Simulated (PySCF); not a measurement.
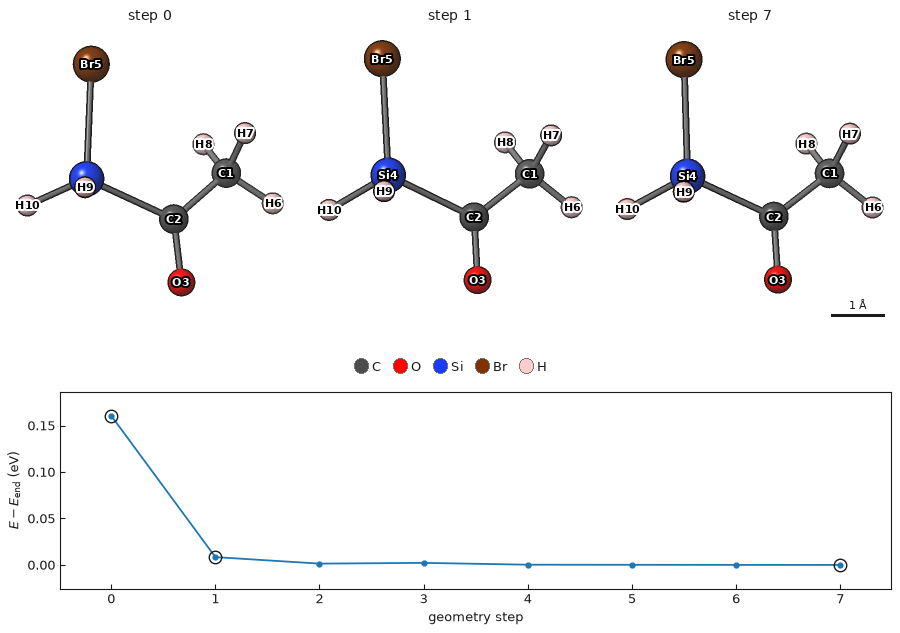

Frames of a relaxation of C2H5BrOSi, marked on the history of the run. A ball-and-stick model, seen at a tilt.

The start comes from GFN2-xTB. Its atoms were then displaced at random by about 0.01 Å.

Theory: PBE0-D3(BJ)/def2-SVP geometry optimisation, gas phase (PySCF). 

Describe the path.

Answer. The atom that moves furthest after the best rigid fit is Br5 (0.17 Å). By element the largest moves are Br 0.17 Å, O 0.11 Å, H 0.10 Å, C 0.06 Å, Si 0.06 Å. Among the contacts that change: Si4–H9 1.427 → 1.488 Å, Si4–H10 1.439 → 1.488 Å, C1–H8 1.069 → 1.102 Å, C2–Si4 1.962 → 1.934 Å. Among the angles between lasting bonds that change: H9–Si4–H10 117.1° → 110.7°, C2–Si4–Br5 106.6° → 111.7°, O3–C2–Si4 116.8° → 113.3°. The energy falls by 0.161 eV in 7 geometry steps. From step 0 to 1: Br5 moves most (0.20 Å), energy −0.152 eV. From step 1 to 7: H8 moves most (0.05 Å), energy −0.008 eV.

```
step  E − E(0), eV
   0        0.0000
   1       -0.1522
   2       -0.1593
   3       -0.1584
   4       -0.1604
   5       -0.1605
   6       -0.1606
   7       -0.1607
```

Run time: the PBE0-D3(BJ)/def2-SVP geometry optimisation behind this (10 atoms in its input) took 2.3 min of wall time on one thread of Intel Xeon at 2.5 GHz, with a peak memory of 0.48 GiB. The host was shared with other jobs, which can slow a run.
